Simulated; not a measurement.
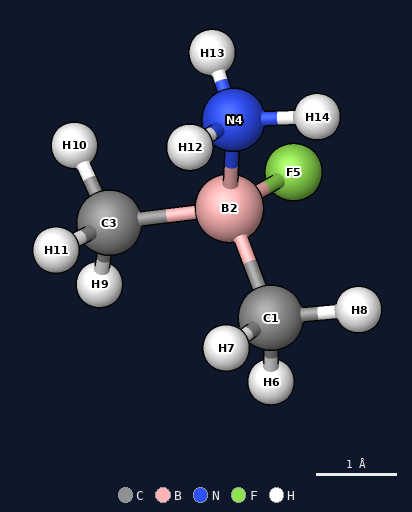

C2H9BFN (coarse preliminary run), before the relaxation. The picture is a ball-and-stick view, seen at a tilt.

The start comes from a force field.

Computed with an electronic-structure code, RKS PBE-D4/def2-SVP.

The input:
```yaml
crystal:
  periodic: [false, false, false]
  atoms:
    - {symbol: C, position_ang: [-1.369000, 0.415100, 0.303800]}
    - {symbol: B, position_ang: [0.071700, 0.284700, -0.283000]}
    - {symbol: C, position_ang: [1.104500, 0.340300, 0.911500]}
    - {symbol: N, position_ang: [0.273300, -1.039100, -1.041100]}
    - {symbol: F, position_ang: [0.357100, 1.376000, -1.218300]}
    - {symbol: H, position_ang: [-1.509200, 1.446500, 0.821600]}
    - {symbol: H, position_ang: [-1.627500, -0.361700, 1.001500]}
    - {symbol: H, position_ang: [-2.108100, 0.457400, -0.551400]}
    - {symbol: H, position_ang: [1.061000, 1.325900, 1.501200]}
    - {symbol: H, position_ang: [2.169500, 0.236800, 0.548200]}
    - {symbol: H, position_ang: [0.933100, -0.486900, 1.662600]}
    - {symbol: H, position_ang: [0.020800, -1.841200, -0.376600]}
    - {symbol: H, position_ang: [1.116900, -1.123200, -1.438000]}
    - {symbol: H, position_ang: [-0.507000, -1.059900, -1.813200]}
basis:
  gaussian: {orbitals: def2-SVP}
hamiltonian: {xc: pbe, dispersion: d4}
relax: {f_tol: 0.03, max_steps: 200}
```

**What does the optimiser find from here?**

B2 moves most after the best rigid fit: 0.14 Å. By element the largest moves are B 0.14 Å, H 0.13 Å, C 0.12 Å, N 0.07 Å, F 0.05 Å. Near-neighbour distances that change, for instance: B2–N4 1.539 → 1.696 Å, N4–H13 0.936 → 1.031 Å, N4–H14 1.098 → 1.031 Å, C1–B2 1.561 → 1.616 Å. Bond angles that change, for instance: C1–B2–C3 108.4° → 116.9°, N4–B2–F5 107.5° → 100.6°, C1–B2–N4 112.2° → 105.7°. After 6 geometry steps the energy has fallen by 81.9 kJ/mol. The largest force component goes from 7.3 to 0.0045 eV/Å. The run took roughly 40 core-seconds on a shared host.

The structure at the end:

```xyz
14

C    -1.4701    0.4693    0.2844
B     0.0688    0.3962   -0.2033
C     1.1997    0.3450    0.9500
N     0.2122   -1.0652   -1.0514
F     0.3690    1.3271   -1.2334
H    -1.6421    1.4298    0.8147
H    -1.7566   -0.3345    0.9980
H    -2.1966    0.4458   -0.5592
H     1.1870    1.2985    1.5194
H     2.2314    0.2389    0.5448
H     1.0466   -0.4645    1.6974
H     0.0250   -1.8841   -0.4569
H     1.1642   -1.1537   -1.4359
H    -0.4513   -1.0778   -1.8399
```

After the run, drawn alike:

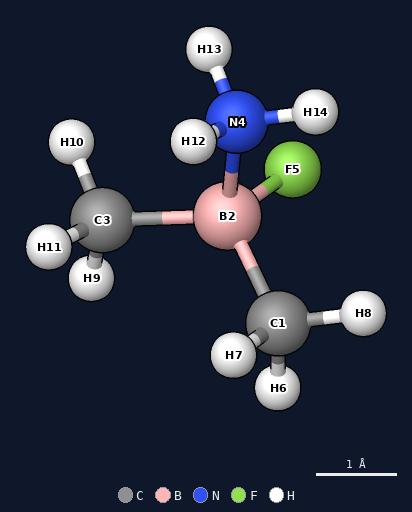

Hardware used: 4 threads of Arm Neoverse V1. The machine was shared with other jobs. The program was a development build.
